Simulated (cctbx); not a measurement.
# What bonding does to the structure factors of CdSiP₂

CdSiP₂ in the tetragonal space group I4̄2d; a = 5.728 Å and c = 10.557 Å. Static structure factors of the conventional cell, from a PBE density from GPAW (a 450 eV cutoff and 4 × 4 × 4 k-points), are set against those of free spherical atoms at the same places. The cell and the atoms were relaxed with PBE first.

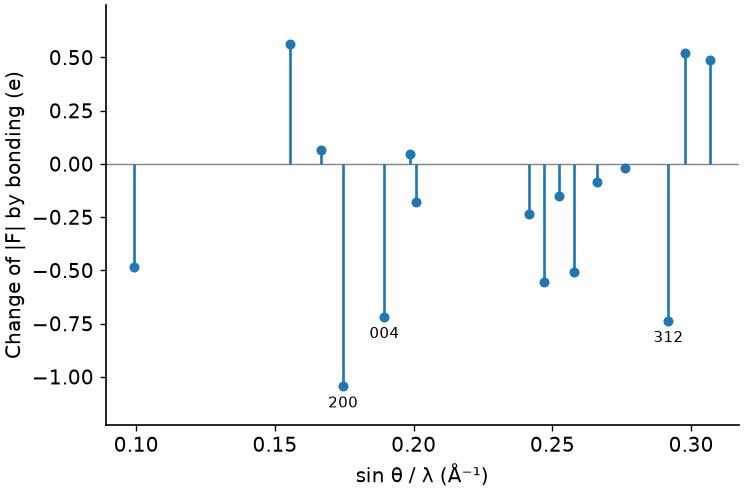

Among the reflections shown the largest change is on 200: |F| goes from 121.57 to 120.53 e, a change of −0.9 %.

| reflection | d (Å) | free atoms (e) | crystal (e) | change (e) |
| --- | --- | --- | --- | --- |
| 101 | 5.035 | 77.86 | 77.38 | −0.482 |
| 112 | 3.213 | 226.88 | 227.44 | 0.564 |
| 103 | 2.998 | 98.73 | 98.79 | 0.067 |
| 200 | 2.864 | 121.57 | 120.53 | −1.043 |
| 004 | 2.639 | 112.91 | 112.19 | −0.717 |
| 202 | 2.518 | 6.41 | 6.46 | 0.049 |
| 211 | 2.490 | 96.50 | 96.32 | −0.180 |
| 213 | 2.071 | 70.08 | 69.85 | −0.233 |

Values given without a source come from calculations.

Measured cost of this study's runs, whether or not they are used above (CdSiP2), on shared hosts:

| program | run | level | atoms | k-mesh | cutoff | hardware | wall time |
| --- | --- | --- | --- | --- | --- | --- | --- |
| GPAW | SCF and density | PBE | 8 | 4×4×4 | 450 eV | 4 MPI ranks of Intel Xeon at 2.60GHz (Ice Lake) | 20 s |
| cctbx | structure factors | – | – | – | – | 1 thread of Intel Xeon at 2.60GHz (Ice Lake) | 0.3 s |

Each time is that of one step. Some steps read the files of earlier runs, which need not all be listed here.
